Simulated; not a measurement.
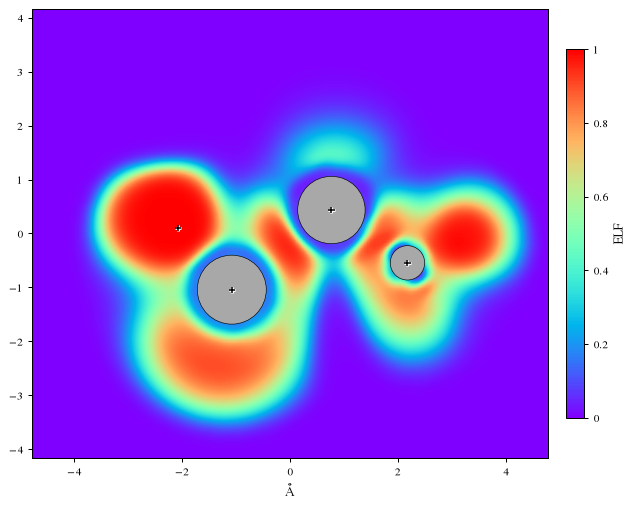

The ELF on a plane through atoms (crosses mark nuclei in the plane; grey discs cover the cores).

All numbers below come from RKS PBE0-D4/def2-TZVPP.

Candidates:
A. CH$_{5}$OSi···H···AsH$_{3}$
B. AsH$_{6}$NSi···H$_{2}$O
C. H$_{6}$Si$_{2}$···CH$_{5}$N

**Which system is this?**

Candidate B: AsH$_{6}$NSi···H$_{2}$O on the plane of atoms Si1, As7 and H11, which holds Si, N, As and H. Si–N (1.72 Å): the ELF peaks at about 0.90 between the atoms (a shared but strongly polarised pair). Si–As (2.36 Å): the ELF peaks at about 0.95 between the atoms (a covalent bond).

Time and hardware: 3 timed runs behind this (PBE0-D4/def2-TZVPP; inputs of 12 to 15 atoms) took 1.9 to 2.5 s of wall time each, on 8 threads of Arm Neoverse V1. The hosts were shared, so the times are rough. The program was a development build.
